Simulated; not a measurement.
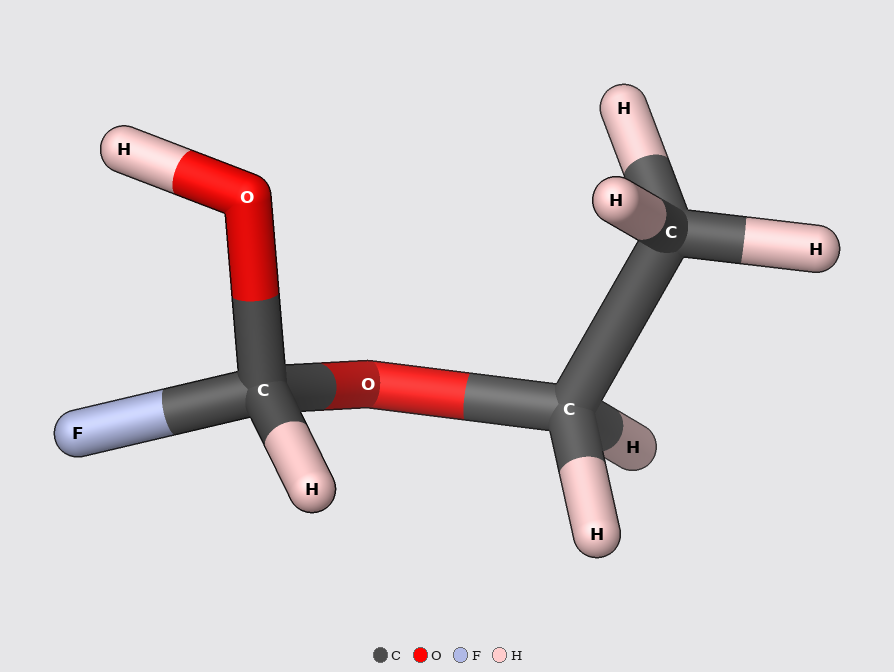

The structure as it stands in the input.

Input:

```yaml
crystal:
  periodic: [false, false, false]
  atoms:
    - {symbol: C, position_ang: [0.186900, -1.581500, -0.417100]}
    - {symbol: C, position_ang: [0.110200, -0.765400, 0.876300]}
    - {symbol: O, position_ang: [-0.688000, 0.433000, 0.778600]}
    - {symbol: C, position_ang: [0.059600, 1.473200, 0.071200]}
    - {symbol: O, position_ang: [-0.283100, 1.369100, -1.316400]}
    - {symbol: F, position_ang: [-0.586500, 2.640400, 0.471600]}
    - {symbol: H, position_ang: [-0.848000, -1.665400, -0.818000]}
    - {symbol: H, position_ang: [0.757600, -0.992100, -1.198100]}
    - {symbol: H, position_ang: [0.596700, -2.504100, -0.240800]}
    - {symbol: H, position_ang: [1.131100, -0.542300, 1.251800]}
    - {symbol: H, position_ang: [-0.370900, -1.385700, 1.663400]}
    - {symbol: H, position_ang: [1.081100, 1.526600, 0.283200]}
    - {symbol: H, position_ang: [-1.126300, 1.959500, -1.391000]}
basis:
  gaussian: {orbitals: def2-SVP}
hamiltonian: {xc: pbe, dispersion: d4}
relax: {f_tol: 0.03, max_steps: 200}
```

It was started with:

```sh
dft run in.yaml --threads 2 --pin off --events-out ev --progress --plain --max-ram 22528MiB --backend cpu
```

Result (its end):

```
1314 factors; their error is unknown
mean field -10017.37343991 eV, -368.1316838971 hartree, gradient 1.7e-5 eV, S^2 0.000000; 1 other end points of the search recorded, 0 dependent functions left out
the calculation of the forces begins
reference -10017.37346931 eV, -368.1316849774 hartree; 25, 25 occupied and 94, 94 virtual orbitals, 1314 factors
Total energy: -10017.59369056 eV, -368.1397779592 hartree
Atom 0 at     0.079868    -1.533309    -0.466040 Å, force     0.000353    -0.003577    -0.002668 eV/Å
Atom 1 at     0.112829    -0.719476     0.823037 Å, force    -0.003298    -0.002193     0.008387 eV/Å
Atom 2 at    -0.640154     0.495063     0.759495 Å, force     0.006149     0.001469     0.001155 eV/Å
Atom 3 at     0.000346     1.566154     0.154397 Å, force    -0.007173     0.007791    -0.000067 eV/Å
Atom 4 at    -0.021951     1.521107    -1.226847 Å, force     0.026769     0.009549     0.014599 eV/Å
Atom 5 at    -0.665967     2.681231     0.604431 Å, force     0.008799    -0.013519    -0.008542 eV/Å
Atom 6 at    -0.966659    -1.757805    -0.756860 Å, force     0.004366     0.002396     0.003118 eV/Å
Atom 7 at     0.562990    -0.989220    -1.300376 Å, force    -0.001606    -0.000809     0.003249 eV/Å
Atom 8 at     0.608508    -2.497674    -0.321777 Å, force     0.000371    -0.001104    -0.001669 eV/Å
Atom 9 at     1.166262    -0.491758     1.114951 Å, force    -0.007055    -0.002036    -0.003957 eV/Å
Atom 10 at    -0.338764    -1.295376     1.656818 Å, force     0.004133     0.003541    -0.005187 eV/Å
Atom 11 at     1.074476     1.641197     0.453739 Å, force    -0.011808     0.000510    -0.006545 eV/Å
Atom 12 at    -0.951383     1.345166    -1.480267 Å, force    -0.020001    -0.002018    -0.001874 eV/Å
Dipole moment:     0.095555    -0.425003    -0.080228 e Å
```

The run behind this (13 atoms in its input) took 24 s of wall time on 2 threads of AMD EPYC 7R13. The host was shared, so the time is rough. The program was a development build.
